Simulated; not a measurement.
## Run report: WTe2, single-point calculation

The run: single-point calculation of WTe2 (slab, 3 atoms in the cell). Method and program: DFT, HSE06, plane waves, PAW (unnamed code).

The run did not end well. The geometry comes from this level: r2SCAN (a point of a series of strains). It belongs to a series of runs on one base structure; here: shear_xy strain +0.5%.

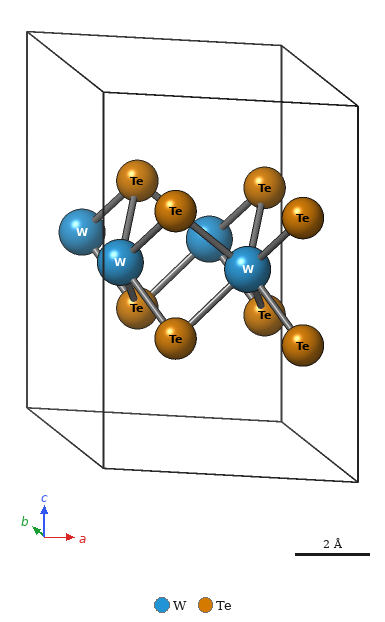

Figure 1. The input geometry (ball-and-stick view of the 2 × 2 repeat of the cell, with the vacuum cut short, seen slightly off an axis). An atom can appear more than once, as a periodic image. Near neighbours in the periodic cell (some may lie outside the picture): W has 6 Te at 2.73 Å; Te has 3 W at 2.73 Å.

Input file
```yaml
crystal:
  lattice:
    - [3.5603747504, 0.0089009369, 0.0]
    - [-1.7724789378, 3.0789245124, 0.0]
    - [0.0, 0.0, 31.6987057624]
  atoms:
    - { symbol: W, position: [0.3329059547, 0.6666682757, 0.2839232639] }
    - { symbol: Te, position: [0.666880356, 0.3333325288, 0.340476514] }
    - { symbol: Te, position: [0.666880356, 0.3333325288, 0.2273700138] }
  periodic: [true, true, false]
kpoints:
  mp_grid: { grid: [6, 6, 1] }
  band_path:
    path:
      - [0.0, 0.0, 0.0]
      - [0.5, 0.0, 0.0]
      - [0.3333333333, 0.3333333333, 0.0]
      - [0.333333, 0.330729, 0.0]
    npoints: 1
hamiltonian:
  xc: hse06
scf:
  occupations: { method: fixed }
  n_extra_bands: 4
output:
  forces: true
  stress: true
  eigenvalues: true
  write_density: true
  write_potential: true
  elf: true
  volumetric_format: npy
```

Run as:
```bash
dft run input.yaml --threads 4 --pin off --max-ram 5529MiB --backend cpu --events-out ev --progress --plain --runs-dir out
```

Log
```
Warning: output.stress: scf.convergence.dr2_threshold = 1e-7 eV (the SCF's general default) is looser than the 3e-10 eV advised for a printed stress (1e-10 eV for each atom of the cell: 3). What an SCF threshold leaves in a stress goes as its square root, and in the free energy as the threshold itself, and one threshold admits the most on a small cell: of the crystals measured, under no hybrid functional and no lock of the moments, on runs that ended without the residual-converged pass, on stresses that held no estimate of that error, the worst erred by over 100 MPa in a component at 1e-7 eV an atom and by under 5 at 1e-10. Set scf.convergence.dr2_threshold to 3e-10 eV or tighter. The threshold is an SCF's pass mark: one that does not reach it within its budget of iterations ends unconverged, or closes short of it on a stop that the run arms, and scf.convergence.dr2_threshold's page says what that costs each kind of run
Warning: output.stress: scf.exx.energy_threshold = 1e-6 eV is looser than the 3e-8 eV advised for a stress under a hybrid functional (1e-8 eV for each atom of the cell: 3). Every SCF of the exchange loop can meet its threshold on dr2 while the loop round them stops early: no threshold on dr2 bounds what that leaves in the stress. Set scf.exx.energy_threshold to 3e-8 eV or tighter. The threshold is the loop's pass mark: a loop that does not reach it within its budget of cycles ends unconverged, and scf.exx.energy_threshold's page has the law
scf.n_extra_bands = 4 over 23 filled bands (N_el = 46.0): the run solves 27 bands
Engine: dft, x86_64-unknown-linux-gnu
Pseudopotentials: kind: paw
Pseudopotential: W, paw, valence charge 14, recommended cutoff 420 eV (normal), W.paw
Pseudopotential: Te, paw, valence charge 16, recommended cutoff 420 eV (normal), Te.paw
Functional definition: HSE06
  parameter a = 0.25
  parameter omega = 0.11/bohr
  exchange = pbe_x - a*pbe_x_sr(omega) + a*exact_x_sr(omega)
  correlation = pbe_c
davidson cushion auto → on  (no smearing: the cushion is to keep the highest requested band from converging to the state above it; pin scf.eigensolver.cushion to override)
Crystal: 3 atoms, lattice volume = 347.985 Å³
Basis set: ecut = 420 eV, 6711 PW (Γ), exchange–correlation on 48×48×432 points (8 copies of the dense FFT grid, shifted against one another)
Bands: 27, of which v1, the nominal top of the filled ones, is band 23 counted from 1 (22 counted from 0)
Symmetry: 2 space group operations
Space group: Pm (ITA 6), of the structure as read, at distance tolerance 7.0e-5 Å
k-points: 20 of 36 (time reversal used)
Non-local potential: W, projectors of the file, l = 0: 3, l = 1: 2, l = 2: 2, l = 3: 1
Non-local potential: Te, projectors of the file, l = 0: 2, l = 1: 2, l = 2: 2, l = 3: 2
PAW form: soft (Blöchl's): semilocal exchange-correlation on the pseudo side does not see the compensation charge
PAW frozen core: W, regenerated for the run's functional, and the local potential with it (the file was generated under x = pbe(κ = 0.804, μ = 0.2195149727645171), c = pbe(β = 0.06672455060314922))
PAW frozen core: Te, regenerated for the run's functional, and the local potential with it (the file was generated under x = pbe(κ = 0.804, μ = 0.2195149727645171), c = pbe(β = 0.06672455060314922))
PAW one-centre angular grid: W, 590 points (default); XC on 64 Gauss nodes
PAW one-centre angular grid: Te, 590 points (default); XC on 64 Gauss nodes
Initial density: superposition of atomic densities (neutral atoms: chi_scale 0, normalization atom), corrected by the library's trained network
Initial wavefunctions: pseudopotential atomic-orbital guess
Functional: x = pbe(κ = 0.804, μ = 0.2195149727645171), c = pbe(β = 0.06672455060314922), warm-up for x = pbe(κ = 0.804, μ = 0.2195149727645171) + 0.25 (exact − pbe) at short range (hse, ω = 0.20786987370883472 Å⁻¹), c = pbe(β = 0.06672455060314922); HSE06 as pw.x's `hse` composes it (authors' and Libxc's form: `xc: wpbeh`)
SCF iter   1: F=—  HF=-24344.920358 eV  |F-HF|=—  |Δ(HF+E_count)|=         —  Δρ=2.79e-3  dr2=3.70e-2  ethr=1.77e-3  ⟨swp⟩=7.2  Hψ=2362  notcnv=0
preconditioner: auto → none  [insulator: Δε(μ)=1.054 eV  Ē_g=7.167 eV  n_scr=18 (ndim 8)  ℏωp=8.4 eV  f_vac=0.757]
SCF iter   2: F=—  HF=-24344.948971 eV  |F-HF|=—  |Δ(HF+E_count)|=   2.86e-2  Δρ=3.61e-3  dr2=1.96e-1  ethr=8.04e-5  ⟨swp⟩=4.5  Hψ=1641  notcnv=0
SCF iter   3: F=—  HF=-24344.925593 eV  |F-HF|=—  |Δ(HF+E_count)|=   2.34e-2  Δρ=1.04e-3  dr2=7.19e-3  ethr=8.04e-5  ⟨swp⟩=4.0  Hψ=1452  notcnv=0  defer=1
iter 4 solved again at ethr=4.50e-7 eV; its pass at ethr=1.56e-5 eV (dr2=2.07e-4 eV) is discarded
SCF iter   4: F=—  HF=-24344.926301 eV  |F-HF|=—  |Δ(HF+E_count)|=   7.08e-4  Δρ=3.38e-4  dr2=1.92e-4  ethr=4.50e-7  ⟨swp⟩=4.5  Hψ=2703  notcnv=0  defer=1
SCF iter   5: F=-24344.926613 eV  HF=-24344.926602 eV  |F-HF|=1.08e-5  |Δ(HF+E_count)|=   3.00e-4  Δρ=5.83e-5  dr2=4.39e-6  ethr=4.16e-7  ⟨swp⟩=4.2  Hψ=1479  notcnv=0  defer=2
SCF 1 stopped early in 5 iterations: F = -24344.926613 eV  dr2 = 4.39e-6
  greatest PAW one-centre occupation: 0.999 electrons in one spin orbital (limit 2), on the W atom at site 0 (counted from 0), in its partial waves of l = 0
Initial density: handed on by an earlier stage of this run
Initial wavefunctions: those handed on with the density
Functional: x = pbe(κ = 0.804, μ = 0.2195149727645171) + 0.25 (exact − pbe) at short range (hse, ω = 0.20786987370883472 Å⁻¹), c = pbe(β = 0.06672455060314922); HSE06 as pw.x's `hse` composes it (authors' and Libxc's form: `xc: wpbeh`)
Exchange kernel: α = 0.2500, screened, ω = 0.2079 Å⁻¹, Wigner–Seitz truncation, v(0) = 1046.2125 eV·Å³, q-mesh 6×6×1, nearest image of the exchange supercell L = 21.32 Å, pair-density grid 24×24×216, without the augmentation charges, whose exchange is taken in its separable form by FFT convolution over the k-point mesh (the finest that the files' search goes to), smooth part of the exact exchange by density-matrix convolution
Frozen-core exchange: fock
SCF iter   1: F=—  HF=-24354.766236 eV  |F-HF|=—  |Δ(HF+E_count)|=         —  Δρ=2.92e-3  dr2=6.24e-2  ethr=9.54e-8  ⟨swp⟩=11.0  Hψ=3428  notcnv=0
preconditioner: auto → none  [insulator: Δε(μ)=1.427 eV  Ē_g=8.284 eV  n_scr=18 (ndim 8)  ℏωp=8.4 eV  f_vac=0.755]
SCF iter   2: F=—  HF=-24354.753874 eV  |F-HF|=—  |Δ(HF+E_count)|=   1.24e-2  Δρ=8.16e-4  dr2=2.71e-3  ethr=9.54e-8  ⟨swp⟩=6.9  Hψ=2596  notcnv=0
SCF iter   3: F=—  HF=-24354.760658 eV  |F-HF|=—  |Δ(HF+E_count)|=   6.78e-3  Δρ=5.34e-4  dr2=6.69e-4  ethr=9.54e-8  ⟨swp⟩=5.8  Hψ=2424  notcnv=0
SCF iter   4: F=—  HF=-24354.760484 eV  |F-HF|=—  |Δ(HF+E_count)|=   1.74e-4  Δρ=1.50e-4  dr2=9.25e-5  ethr=9.54e-8  ⟨swp⟩=4.8  Hψ=1969  notcnv=0
SCF iter   5: F=—  HF=-24354.760663 eV  |F-HF|=—  |Δ(HF+E_count)|=   1.79e-4  Δρ=5.81e-5  dr2=4.43e-5  ethr=9.54e-8  ⟨swp⟩=4.0  Hψ=1606  notcnv=0
SCF iter   6: F=-24354.760656 eV  HF=-24354.760656 eV  |F-HF|=5.35e-8  |Δ(HF+E_count)|=   7.57e-6  Δρ=1.13e-5  dr2=1.12e-6  ethr=9.23e-8  ⟨swp⟩=3.0  Hψ=1277  notcnv=0
SCF 2 stopped early in 6 iterations: F = -24354.760656 eV  dr2 = 1.12e-6
  Residual-converged pass: ⟨swp⟩=6.8  Hψ=2309  notcnv=0  max |occ|·‖R‖ = 6.5e-6 eV (tolerance 6.7e-6 eV)  dr2=1.04e-6  dr2_onsite=6.11e-8  max |Δocc| = 0.0e0
  greatest PAW one-centre occupation: 0.998 electrons in one spin orbital (limit 2), on the W atom at site 0 (counted from 0), in its partial waves of l = 0
hybrid outer 1: dexx = +8.424e-3 eV, tail = 1.11e-4 eV
Exchange kernel: α = 0.2500, screened, ω = 0.2079 Å⁻¹, Wigner–Seitz truncation, v(0) = 1046.2125 eV·Å³, q-mesh 6×6×1, nearest image of the exchange supercell L = 21.32 Å, pair-density grid 24×24×216, without the augmentation charges, whose exchange is taken in its separable form by FFT convolution over the k-point mesh (the finest that the files' search goes to), smooth part of the exact exchange by density-matrix convolution
Frozen-core exchange: fock
SCF iter   1: F=—  HF=-24354.760748 eV  |F-HF|=—  |Δ(HF+E_count)|=         —  Δρ=3.46e-5  dr2=1.14e-5  ethr=1.21e-6  ⟨swp⟩=2.0  Hψ=1200  notcnv=0
preconditioner: auto → none  [insulator: Δε(μ)=1.418 eV  Ē_g=8.242 eV  n_scr=18 (ndim 8)  ℏωp=8.4 eV  f_vac=0.755]
SCF iter   2: F=—  HF=-24354.760747 eV  |F-HF|=—  |Δ(HF+E_count)|=   1.45e-6  Δρ=1.16e-5  dr2=7.33e-7  ethr=2.17e-8  ⟨swp⟩=3.4  Hψ=1450  notcnv=0
SCF iter   3: F=—  HF=-24354.760747 eV  |F-HF|=—  |Δ(HF+E_count)|=   6.04e-7  Δρ=3.49e-6  dr2=8.57e-8  ethr=1.36e-9  ⟨swp⟩=3.9  Hψ=1551  notcnv=0
SCF iter   4: F=—  HF=-24354.760747 eV  |F-HF|=—  |Δ(HF+E_count)|=   1.52e-8  Δρ=1.21e-6  dr2=1.02e-8  ethr=1.42e-10  ⟨swp⟩=3.4  Hψ=1464  notcnv=0
SCF iter   5: F=—  HF=-24354.760747 eV  |F-HF|=—  |Δ(HF+E_count)|=   3.72e-8  Δρ=1.39e-6  dr2=2.38e-8  ethr=1.14e-11  ⟨swp⟩=5.0  Hψ=1837  notcnv=0  defer=1
SCF iter   6: F=-24354.760747 eV  HF=-24354.760747 eV  |F-HF|=4.84e-10  |Δ(HF+E_count)|=   1.99e-9  Δρ=1.92e-7  dr2=5.58e-10  ethr=1.14e-11  ⟨swp⟩=3.9  Hψ=1452  notcnv=0
SCF 3 converged in 6 iterations: F = -24354.760747 eV  dr2 = 5.58e-10
  Residual-converged pass: ⟨swp⟩=4.6  Hψ=1722  notcnv=0  max |occ|·‖R‖ = 5.4e-7 eV (tolerance 5.4e-7 eV)  dr2=5.51e-10  dr2_onsite=8.55e-12  max |Δocc| = 0.0e0
```

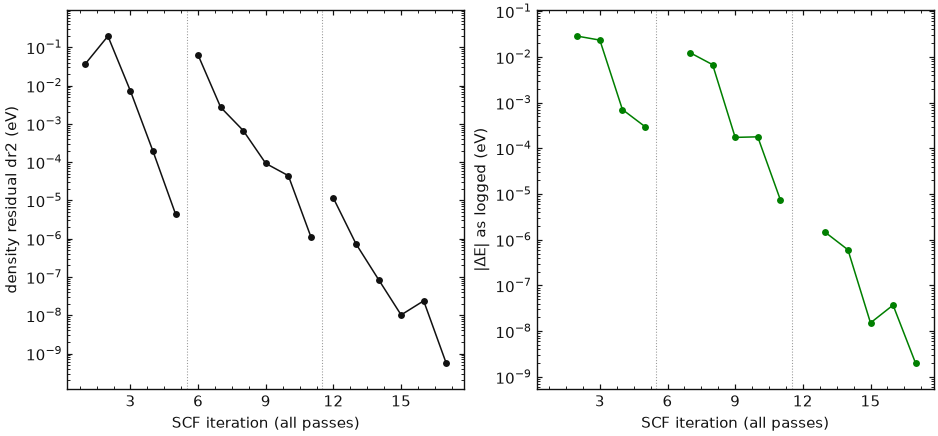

Figure 2. Convergence of the self-consistent field: density residual dr2 and size of the energy change against the SCF iteration. The run starts with a semilocal functional; after that each stretch between dotted lines is one SCF of the hybrid functional between two exact rebuilds of the exchange operator by the outer loop. Early passes are stopped at a loose threshold. The passes take 5, 6 and 6 iterations.

```
hybrid outer 2: dexx = +9.191e-7 eV, tail = 1.56e-8 eV, Δε = 3.67e-3 eV (about 9.46e-5 eV left of the loop's levels), ΔF = 4.77e-3 eV/Å (tail 5.71e-4)
NSCF: frozen V_eff on 4 k-points
```

Outcome

- outcome: stopped at the time limit
- hardware: 4 threads of Intel Xeon @ 2.50GHz (Skylake/Cascade Lake), 32 GiB of memory available, shared host
- wall time: 7.7 min (CPU time 30 min)
- peak memory: 4.4 GiB

The run was cut off by its time limit, so the output is incomplete. Warnings of the run: the exchange loop's threshold is looser than advised for the stress; the SCF threshold is looser than advised for the printed stress.
